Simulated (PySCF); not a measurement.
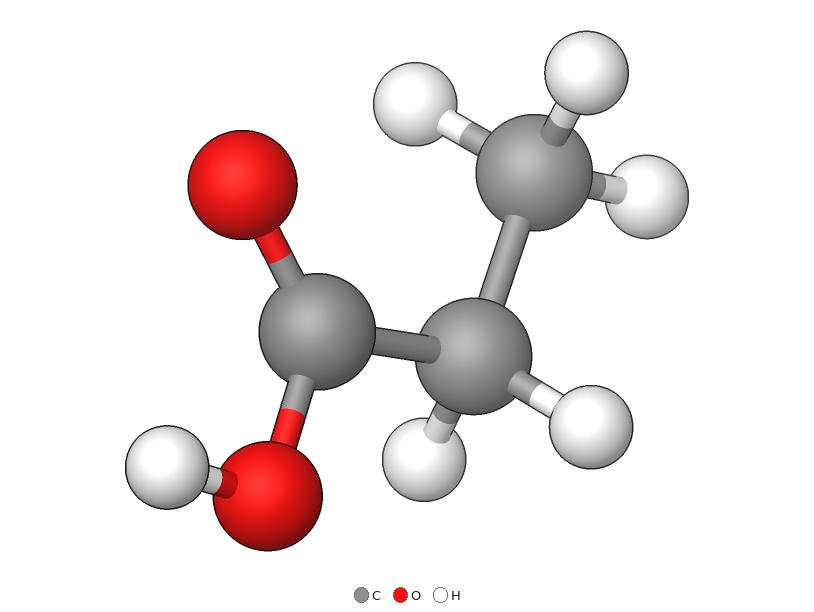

Ball-and-stick drawing of a structure. Every bond is drawn as one stick, whatever its order.

**Which formula does it have?**

C₃H₆O₂, 11 atoms: 3 carbon, 6 hydrogen and 2 oxygen.

**Name some functional groups or characteristic bonds that it holds.**

Among them: carboxylic acid.

The parts below concern this one geometry. Atoms keep their numbers from picture to picture. Computed geometry: PBE0-D3(BJ)/def2-SVP optimisation. No frequency run is at hand to confirm it as a minimum.

Geometry

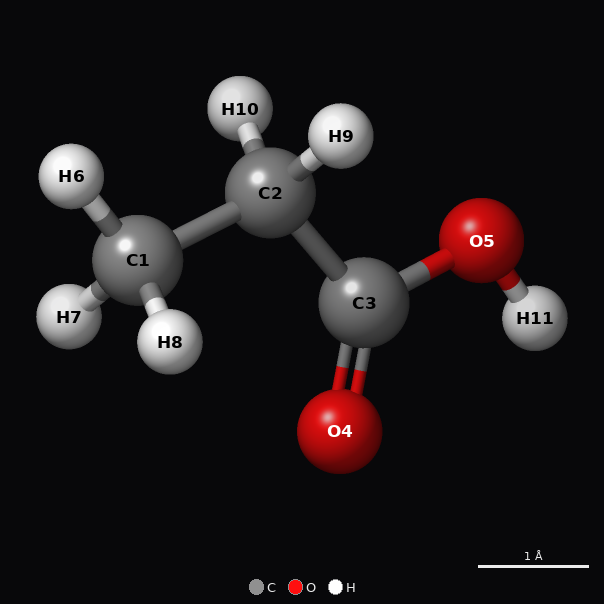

Atoms carry their numbers in the input. No frequency run is at hand to confirm it as a minimum.

List the bonds and their lengths.

```
  bond  length (Å)   order
 C1–C2       1.515  single
 C1–H6       1.099  single
 C1–H7       1.099  single
 C1–H8       1.099  single
 C2–C3       1.504  single
 C2–H9       1.103  single
C2–H10       1.103  single
 C3–O4       1.203  double
 C3–O5       1.341  single
O5–H11       0.969  single
```

Electronic properties

No frequency run is at hand to confirm it as a minimum. Method: B3LYP/pcJ-1, gas phase (PySCF 2.14.0).

**Estimate the LUMO energy (Kohn–Sham orbital).**

0.05 eV.

**Give the HOMO energy (Kohn–Sham orbital) at this level.**

−7.83 eV.

**Give the dipole moment at this level.**

1.58 D.

NMR shielding

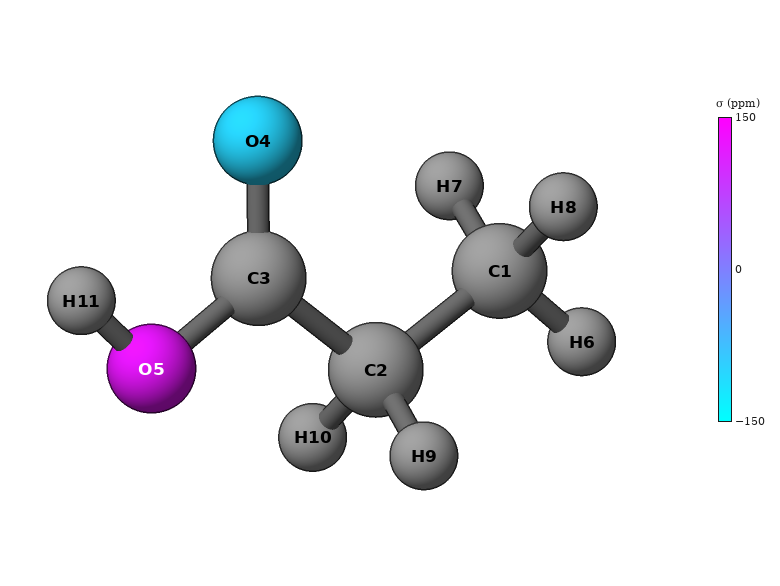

Atoms are coloured by their isotropic NMR shieldings (O only, the others grey). No frequency run is at hand to confirm it as a minimum. Level of theory: GIAO PBE0/pcSseg-1 NMR shielding, non-relativistic, gas phase (PySCF 2.14.0).

Give the isotropic NMR shieldings of the O atoms atom by atom.

```tsv
atom	σ (ppm)
O4	−102.0
O5	123.9
```

Quadrupole coupling

No frequency run is at hand to confirm it as a minimum. Electric field gradients from the ground-state density, B3LYP/pcJ-1 (PySCF 2.14.0), non-relativistic apart from any core potentials.

Give the largest field-gradient component, the quadrupole coupling constant and the asymmetry for 17O at O4 (Q = −25.6 mb), 17O at O5 (Q = −25.6 mb), 2H at H6 (Q = 2.86 mb), 2H at H7 (Q = 2.86 mb).

```
atom  V_zz (a.u.)  e²qQ/h (MHz)     η
  O4       −1.582          9.51  0.19
  O5        1.573         −9.46  0.54
  H6        0.284         0.191  0.04
  H7        0.281         0.189  0.05
```

Charges

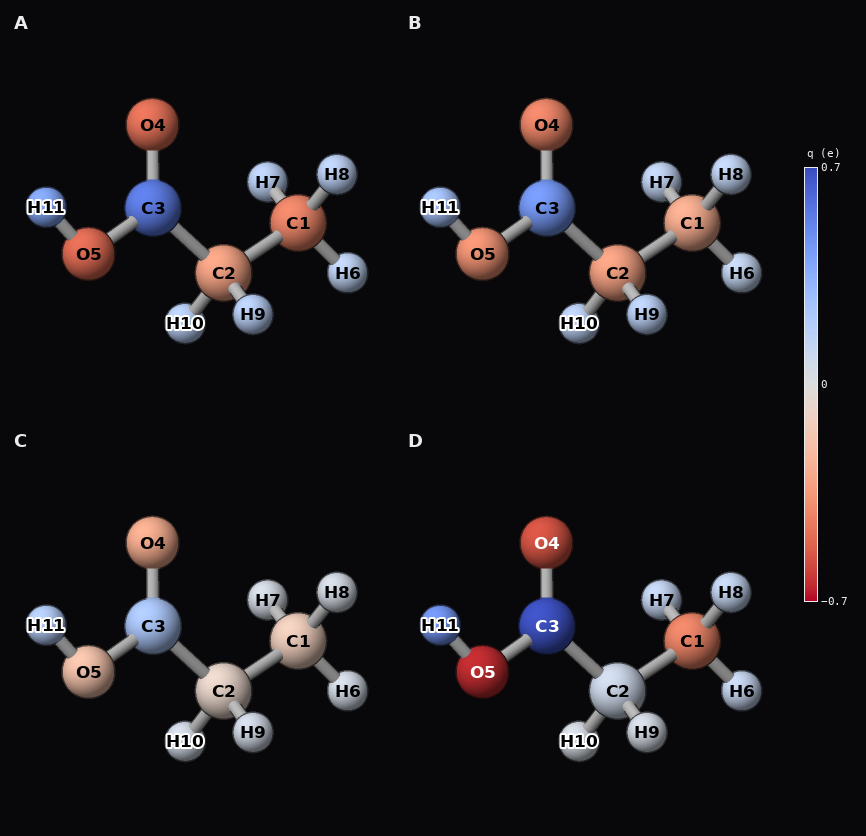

Atomic charges of one calculation by 4 schemes, on one colour scale. No frequency run is at hand to confirm it as a minimum. Level of theory: PBE0/pcSseg-1 (PySCF 2.14.0).

**The schemes are ESP-fitted, Hirshfeld, IAO, Mulliken. Which panel shows which?**

A IAO, B Mulliken, C Hirshfeld, D ESP-fitted.

List the charges (e), one line for each set of equivalent atoms. Atoms whose distances differ by more than 0.02 Å in this geometry are listed apart.

```csv
atom,IAO,Mulliken,Hirshfeld,ESP-fitted
C1,−0.41,−0.27,−0.12,−0.41
C2,−0.31,−0.31,−0.07,0.07
C3,0.53,0.43,0.22,0.67
O4,−0.47,−0.41,−0.27,−0.55
O5,−0.49,−0.36,−0.18,−0.64
H6,0.14,0.12,0.04,0.11
H7,0.15,0.13,0.04,0.12
H8,0.15,0.13,0.04,0.12
"H9, H10",0.16,0.15,0.05,0.04
H11,0.37,0.24,0.18,0.44
```

Mulliken values depend strongly on the basis set and can even reverse the polarity of a bond.

Wall-clock times with 11 atoms in the input: PBE0/pcSseg-1 NMR shielding, 8.6 s; B3LYP/pcJ-1 indirect spin-spin coupling, 10 s; PBE0-D3(BJ)/def2-SVP geometry optimisation, 23 s. They ran on one thread (processor not recorded). This isn't a like-for-like benchmark.
